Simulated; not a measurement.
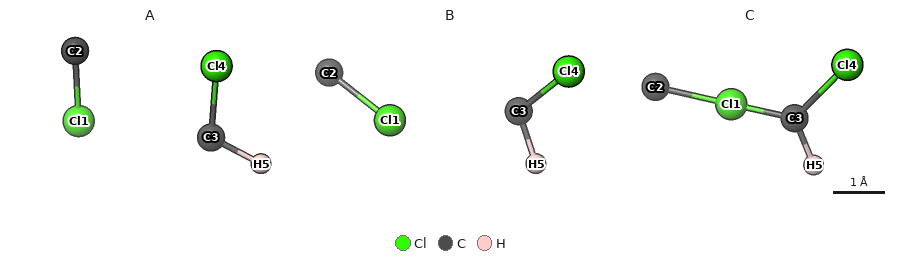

3 geometries from one relaxation of C$_{2}$HCl$_{2}$ (charge +1), in shuffled order. The picture is a ball-and-stick view, seen at a tilt.



The calculation used RKS PBE-D4/def2-SVP. (force threshold 0.03 eV/Å; at most 250 steps)

Question: Order the frames from highest to lowest energy.

Answer: C, B, A. They are steps 0, 12, 34, at +148.0 kcal/mol, +7.84 kcal/mol relative to the last. The largest move after the best rigid fit is that of Cl1, 1.17 Å. By element the largest moves are Cl 1.17 Å, H 0.96 Å, C 0.94 Å. Some distances before and after: Cl1–H5 2.059 → 3.728 Å, Cl1–C3 1.290 → 2.674 Å, Cl1–Cl4 2.593 → 3.165 Å, C3–Cl4 1.688 → 1.630 Å. Bonds break, among them: Cl1–C3 (1.29 → 2.67 Å). Bond angles that change, for instance: Cl4–C3–H5 120.2° → 112.4°. After 29 accepted moves (34 points after the start) the energy has fallen by 148.0 kcal/mol. Largest force component: 22 eV/Å at the start, 0.023 eV/Å at the end. The line search rejected the trial steps at points 5, 15, 20, 22, 30 of the run, counted from 0.

Cost: the run behind this (5 atoms in its input) took 29 s of wall time on 2 threads of Arm Neoverse V1. The command was `dft run in.yaml --threads 2 --pin off --events-out ev --progress --plain --max-ram 4352MiB`. The host was shared with other jobs. The program was a development build.
